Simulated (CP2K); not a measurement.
# GFN2-xTB run of TaF5 (SMILES F[Ta](F)(F)(F)F)

Aim: the energy change on altering one bond length of TaF5 at GFN2-xTB, from 2 runs. 

The results are computed with CP2K 2026.2.

3 further runs of the same task are left out: 2 that didn't finish, 1 set aside as unsound or not needed.

## Step 1: The structure to begin with

TaF5: 6 atoms, total charge 0, spin state singlet. As SMILES, `F[Ta](F)(F)(F)F`. Geometry: relaxed at PBE0-D4/def2-TZVP.

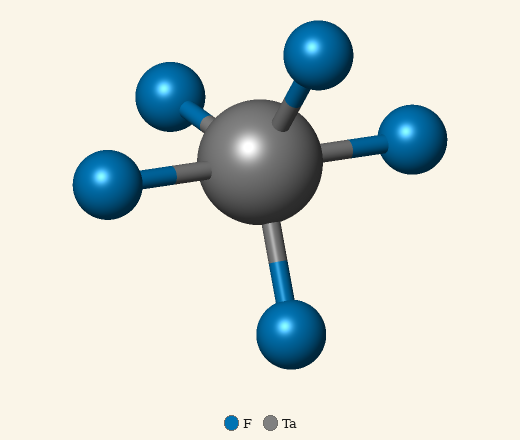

The structure, seen from a chosen angle (fluorine blue, tantalum grey).

## Step 2: A single-point energy at GFN2-xTB

Input file molecule.xyz:

```xyz
6

F     -1.030170    -1.289830     0.890600
Ta     0.000080    -0.000050     0.000020
F      1.542230    -0.861760     0.535750
F     -0.806180    -0.458120    -1.596180
F      1.030090     1.290020    -0.890420
F     -0.736030     1.319740     1.060250
```

Input file job.inp:

```
&GLOBAL
 PROJECT_NAME job
 RUN_TYPE ENERGY
 PRINT_LEVEL MEDIUM
&END GLOBAL

&FORCE_EVAL
 METHOD QS
 &DFT
  CHARGE 0
  MULTIPLICITY 1
  &QS
   METHOD XTB
   EPS_DEFAULT 1.0E-10
   &XTB
    GFN_TYPE TBLITE
    &TBLITE
     METHOD GFN2
    &END TBLITE
    CHECK_ATOMIC_CHARGES F
   &END XTB
  &END QS
  &POISSON
   PERIODIC NONE
   POISSON_SOLVER ANALYTIC
  &END POISSON
  &SCF
   SCF_GUESS ATOMIC
   EPS_SCF 1.0E-06
   MAX_SCF 150
   ADDED_MOS 8
   &DIAGONALIZATION
    ALGORITHM STANDARD
   &END DIAGONALIZATION
   &MIXING
    METHOD DIRECT_P_MIXING
    ALPHA 0.4
   &END MIXING
   &SMEAR ON
    METHOD FERMI_DIRAC
    ELECTRONIC_TEMPERATURE [K] 300
   &END SMEAR
  &END SCF
  &PRINT
   &MOMENTS
    PERIODIC F
    REFERENCE COM
    MAX_MOMENT 1
   &END MOMENTS
   &MO ON
    ENERGIES T
    OCCUPATION_NUMBERS T
    NDIGITS 6
    &EACH
     QS_SCF 0
    &END EACH
    ADD_LAST NUMERIC
   &END MO
   &HIRSHFELD OFF
   &END HIRSHFELD
  &END PRINT
 &END DFT
 &SUBSYS
  &CELL
   ABC [angstrom] 12.6 12.6 12.7
   PERIODIC NONE
  &END CELL
  &TOPOLOGY
   COORD_FILE_NAME molecule.xyz
   COORD_FILE_FORMAT XYZ
   &CENTER_COORDINATES
   &END CENTER_COORDINATES
  &END TOPOLOGY
 &END SUBSYS
&END FORCE_EVAL
```

The run is started by

```console
$ OMP_NUM_THREADS=1 cp2k.psmp -i job.inp > job.out 2>&1
```

The program printed:

```text
CP2K| version string:                                       CP2K version 2026.2
[...]
 GLOBAL| Method name                                                        CP2K
[...]
 GLOBAL| Run type                                                         ENERGY
[...]
                             - Atoms:                                          6
[...]
                             - Spherical basis functions:                     29
[...]
 Number of electrons:                                                         40
[...]
  *** SCF run converged in    17 steps ***
[...]
  Fermi energy:                                                -0.41621709880089
[...]
 TB_DIPOLE| Moment [Debye]          0.00037230      -0.00036998      -0.00009832
 TB_DIPOLE| Derivative [a.u.]       0.00000000       0.00000000       0.00000000
[...]
 ENERGY| Total FORCE_EVAL ( QS ) energy [hartree]            -25.776487558075249
[...]
```

It took 0.28 s on 1 thread of Arm Neoverse V1, shared host.

## Step 3: The distorted shape, same level

Input file molecule.xyz:

```xyz
6

F     -0.385167    -0.923377     2.167551
Ta     0.645083     0.366403     1.276971
F      2.187233    -0.495307     1.812701
F     -0.806180    -0.458120    -1.596180
F      1.675093     1.656473     0.386531
F     -0.091027     1.686193     2.337201
```

Input file mol.inp:

```
&GLOBAL
 PROJECT mol
 RUN_TYPE ENERGY
 PRINT_LEVEL MEDIUM
&END

&FORCE_EVAL
 METHOD Quickstep
 &DFT
  CHARGE 0
  MULTIPLICITY 1
  &QS
   METHOD XTB
   EPS_DEFAULT 1.0E-10
   &XTB
    GFN_TYPE TBLITE
    &TBLITE
     METHOD GFN2
    &END
    CHECK_ATOMIC_CHARGES F
   &END
  &END
  &POISSON
   PERIODIC NONE
   POISSON_SOLVER ANALYTIC
  &END
  &SCF
   SCF_GUESS ATOMIC
   EPS_SCF 1.0E-06
   MAX_SCF 150
   ADDED_MOS 8
   &DIAGONALIZATION
    ALGORITHM STANDARD
   &END
   &MIXING
    METHOD DIRECT_P_MIXING
    ALPHA 0.4
   &END
   &SMEAR ON
    METHOD FERMI_DIRAC
    ELECTRONIC_TEMPERATURE [K] 300
   &END
  &END
  &PRINT
   &MOMENTS
    PERIODIC F
    REFERENCE COM
    MAX_MOMENT 1
   &END
   &MO ON
    ENERGIES T
    OCCUPATION_NUMBERS T
    NDIGITS 6
    &EACH
     QS_SCF 0
    &END
    ADD_LAST NUMERIC
   &END
   &HIRSHFELD OFF
   &END
  &END
 &END
 &SUBSYS
  &CELL
   ABC [angstrom] 13 12.6 13.9
   PERIODIC NONE
  &END
  &TOPOLOGY
   COORD_FILE_NAME molecule.xyz
   COORD_FILE_FORMAT XYZ
   &CENTER_COORDINATES
   &END
  &END
 &END
&END
```

The run is started by

```console
$ OMP_NUM_THREADS=1 cp2k.psmp -i mol.inp > mol.out 2>&1
```

The program printed:

```text
CP2K| version string:                                       CP2K version 2026.2
[...]
 GLOBAL| Method name                                                        CP2K
[...]
 GLOBAL| Run type                                                         ENERGY
[...]
                             - Atoms:                                          6
[...]
                             - Spherical basis functions:                     29
[...]
 Number of electrons:                                                         40
[...]
  *** SCF run converged in    77 steps ***
[...]
  Fermi energy:                                                -0.47981924490375
[...]
 TB_DIPOLE| Moment [Debye]          0.91209726       0.51769206       1.80500176
 TB_DIPOLE| Derivative [a.u.]       0.00000000       0.00000000       0.00000000
[...]
 ENERGY| Total FORCE_EVAL ( QS ) energy [hartree]            -25.658467408234642
[...]
```

Run time: 0.36 s. Hardware: 1 thread of Arm Neoverse V1, shared host.

## Step 4: Results

At GFN2-xTB:

```
                                                          quantity         value
                                         first shape: total energy  -25.77649 Eh
            first shape: dipole moment (from atomic charges alone)        0.00 D
                                          first shape: HOMO energy     -15.12 eV
                                          first shape: LUMO energy     -10.43 eV
                                        first shape: HOMO–LUMO gap       4.69 eV
                                    first shape: dispersion energy  -7.14 kJ/mol
                                     distorted shape: total energy  -25.65847 Eh
        distorted shape: dipole moment (from atomic charges alone)        2.09 D
                                      distorted shape: HOMO energy     -13.34 eV
                                      distorted shape: LUMO energy     -12.79 eV
                                    distorted shape: HOMO–LUMO gap       0.55 eV
                                distorted shape: dispersion energy  -6.56 kJ/mol
energy change with the Ta2–F4 bond stretched from 1.846 to 3.323 Å      3.211 eV
```

One bond (distorted shape) is far stretched, which a spin-restricted single reference describes badly. With the Ta2–F4 bond stretched from 1.846 to 3.323 Å the energy rises by 3.21 eV (74 kcal/mol). The first shape isn't relaxed at this level, so the change isn't measured from a minimum. A restricted reference can't describe the breaking bond well at this length. The dipole (distorted shape) comes from point charges on the atoms alone, without atomic dipoles, so it is partial.
